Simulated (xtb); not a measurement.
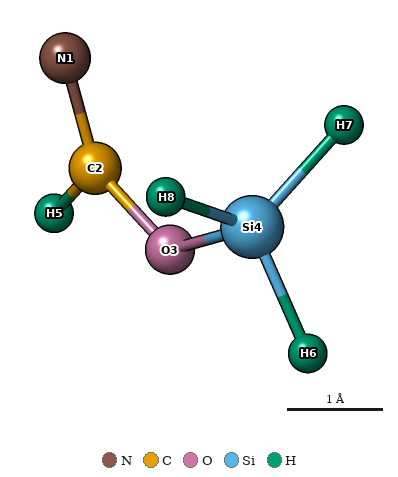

Fig. 1: The input geometry (ball-and-stick view, seen at a tilt; atoms are numbered from 1 in the order of the input).

## CH$_{4}$NOSi: optimise calculation

CH$_{4}$NOSi, multiplicity 4, SMILES [N]=CO[SiH3], set up with GFN2-xTB (xtb 6.7.1).

The geometry comes from this level: GFN2-xTB.

### Input file (mol.json)
```
{
 "schema_name": "qcschema_molecule",
 "schema_version": 2,
 "symbols": [
  "N",
  "C",
  "O",
  "Si",
  "H",
  "H",
  "H",
  "H"
 ],
 "geometry": [
  3.03200888,
  -0.55017486,
  2.56802442,
  2.70967829,
  0.48462026,
  0.52519268,
  0.70396078,
  0.72903744,
  -0.95323455,
  -2.18724461,
  -0.35778185,
  -0.48411004,
  4.37014284,
  1.43373521,
  -0.34177587,
  -3.28464636,
  0.62621744,
  -2.80711257,
  -2.12182229,
  -3.10920419,
  -0.32805646,
  -3.22209643,
  0.74355054,
  1.82107237
 ],
 "molecular_charge": 0,
 "molecular_multiplicity": 4
}
```

Machine: 1 thread of Arm Neoverse V1, 24 GiB of memory available, shared host.

Command:
```bash
xtb mol.json --dipole --opt vtight --gfn 2 > mol.out 2> xtb.err
```

### Log
```
* xtb version 6.7.1
########################################################################
[ERROR] Program stopped due to fatal error
-2- reading geometry input 'mol.json' failed
-1- JSON support not enabled
########################################################################
```

### Standard error
```
ERROR STOP
Error termination. Backtrace:
abnormal termination of xtb
```

### What the run reported

```tsv
quantity	value
outcome	refused by the program
```

### What went wrong

The program refused the input.

Run time: the xtb run behind this (8 atoms in its input) lasted 0.02 s of wall time on one thread of Arm Neoverse V1. The machine was shared with other jobs, which can slow a run.
